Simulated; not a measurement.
# Ge₂H₆O₃: what the fields show

```yaml
atoms:
  - { symbol: Ge, position_ang: [-0.0322, -0.0550, 0.0237] }
  - { symbol: O, position_ang: [-0.0173, -0.4418, 1.7827] }
  - { symbol: H, position_ang: [-0.7551, 0.0286, 2.2182] }
  - { symbol: Ge, position_ang: [2.2662, -0.0185, -0.7732] }
  - { symbol: H, position_ang: [2.9573, -1.3588, -0.4155] }
  - { symbol: H, position_ang: [2.2644, 0.1642, -2.3112] }
  - { symbol: H, position_ang: [3.0266, 1.1535, -0.1059] }
  - { symbol: O, position_ang: [-0.8695, 1.5136, -0.2313] }
  - { symbol: H, position_ang: [-1.7200, 1.3283, -0.6766] }
  - { symbol: O, position_ang: [-1.1090, -1.2280, -0.8288] }
  - { symbol: H, position_ang: [-1.1517, -2.0639, -0.3261] }
```

Level of theory: RKS PBE/def2-SVP.

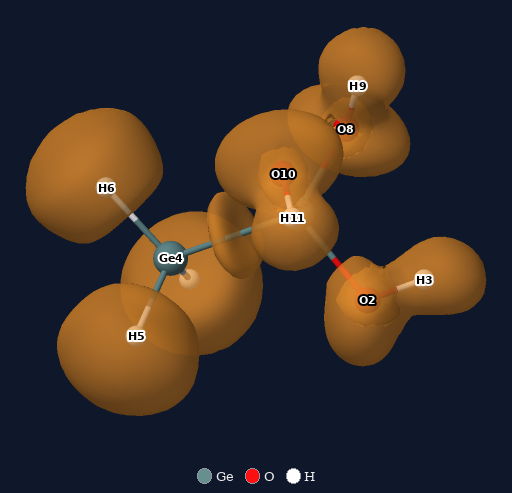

Figure 1. Isosurface of the electron localisation function at 0.75 (orange), seen at a tilt. Only the valence region is drawn (cores and ρ < 0.01 e/Å³ removed).

Identify the bonds, lone pairs and shells in this picture.

Answer. At this value the surface marks out one region between bonded Ge–Ge atoms (shared pairs), three regions around hydrogen nuclei and three joined regions spread over several atoms (H, O), in which their bonds and any lone pairs are merged. Along the contacts the grid gives the following. Ge–O (1.80 Å): the ELF peaks at about 0.85 in the valence shell of O, 0.6 Å from its nucleus, and is about 0.35 at the midpoint. Ge–Ge (2.43 Å): the ELF peaks at about 0.85 between the atoms; a shared electron pair.

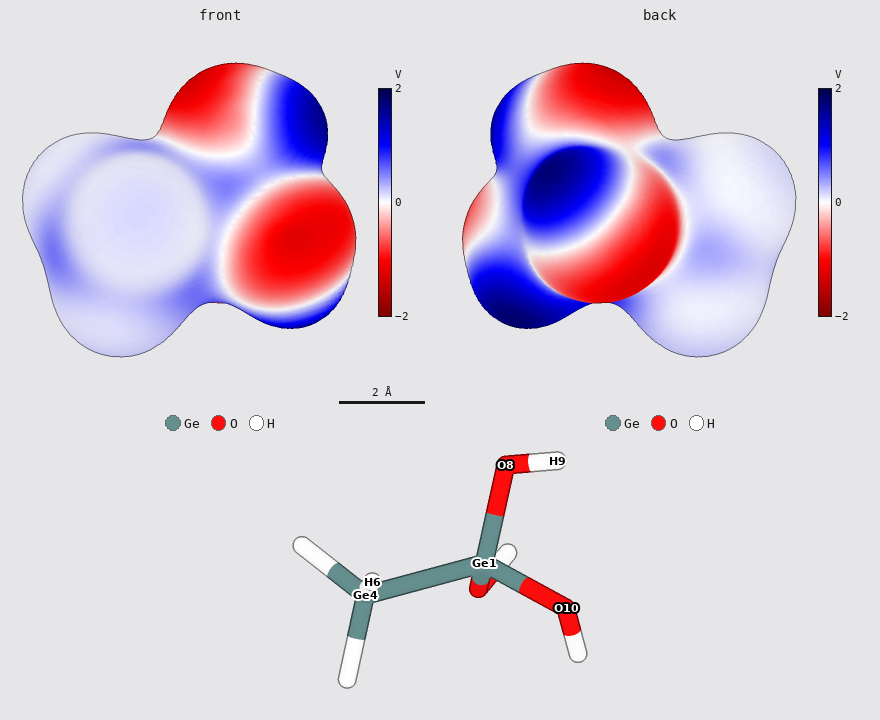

Figure 2. The electrostatic potential painted on the density surface at 0.001 e/bohr³, seen from the front and from behind; the colour scale runs from red (negative) to blue (positive). The bare structure is drawn below in the same view.

Which sites attract a positive test charge, and which a negative one?

Answer. A positive charge is drawn to the negative regions and a negative charge to the positive ones. The most negative region (about −1.3 V, or −30 kcal/mol for a unit charge) lies over O8, the most positive (about +1.7 V, or +39 kcal/mol for a unit charge) over H3 and H11. O8 is a likely acceptor of a hydrogen bond.

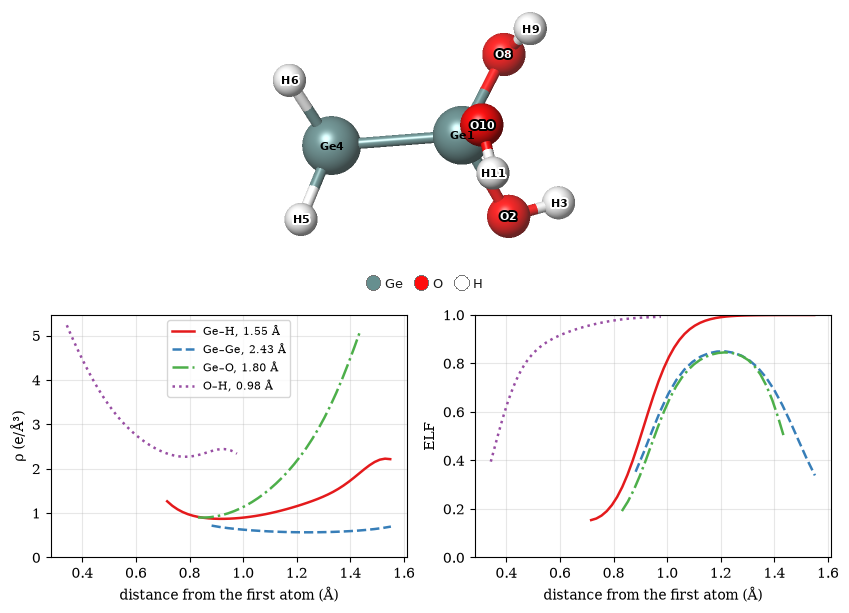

Figure 3. Electron density and ELF along straight lines between neighbouring atoms. The curves leave out the atomic cores. The structure is drawn too.

Compare the contacts.

Answer. Ge–H (1.55 Å): ρ is about 1 e/Å³ halfway; the ELF climbs to about 1 towards the hydrogen.
Ge–Ge (2.43 Å): ρ at the midpoint is about 0.57 e/Å³; the ELF peaks at about 0.85 between the atoms (a covalent bond).
Ge–O (1.80 Å): ρ is about 0.93 e/Å³ halfway; the ELF peaks at about 0.85 in the valence shell of O, 0.6 Å from its nucleus, and is about 0.35 at the midpoint.
O–H (0.98 Å): ρ at the midpoint is about 3.5 e/Å³; the ELF climbs to about 1 towards the hydrogen: an ordinary covalent bond to hydrogen.

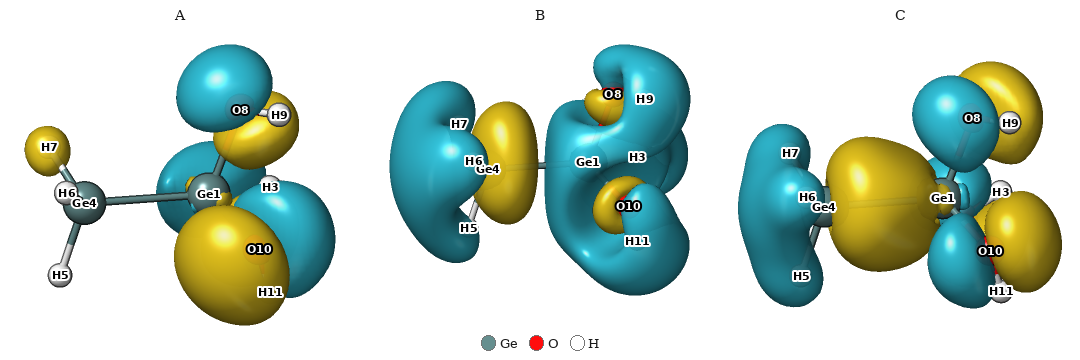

Figure 4. Three frontier orbitals at ±0.06 Å⁻³ᐟ² (yellow and cyan are the two phases), in no order.

Order the three orbitals by energy and name them.

Answer. A is the HOMO−1 (−6.80 eV). By Hirshfeld shares it lies mainly on O10 (about 50 %), O2 (about 25 %), O8 (about 15 %) and Ge1 (about 5 %); largely a combination of lone pairs on O10, O2 and O8. C is the HOMO (−6.47 eV). Its weight (Hirshfeld) is mainly on O8 (about 25 %), O10 (about 20 %), O2 (about 20 %), Ge4 (about 15 %) and Ge1 (about 15 %). B is the LUMO (−0.87 eV). Its weight (Hirshfeld) is mainly on Ge4 (about 25 %), Ge1 (about 25 %), O10 (about 10 %), O2 (about 10 %) and O8 (about 5 %).

What is the HOMO–LUMO gap?

Answer. 5.60 eV between the orbital energies.

Time and hardware: the PBE/def2-SVP relaxation behind this (11 atoms in its input) took 23 s of wall time on 4 threads of Intel Xeon Platinum 8259CL (Skylake/Cascade Lake), with a peak memory of 0.23 GiB. Launch command: `dft run input.yaml --threads 4 --pin off --max-ram 5120MiB --backend cpu --events-out ev --progress --plain --runs-dir out`. The host was shared, and the program was a development build.
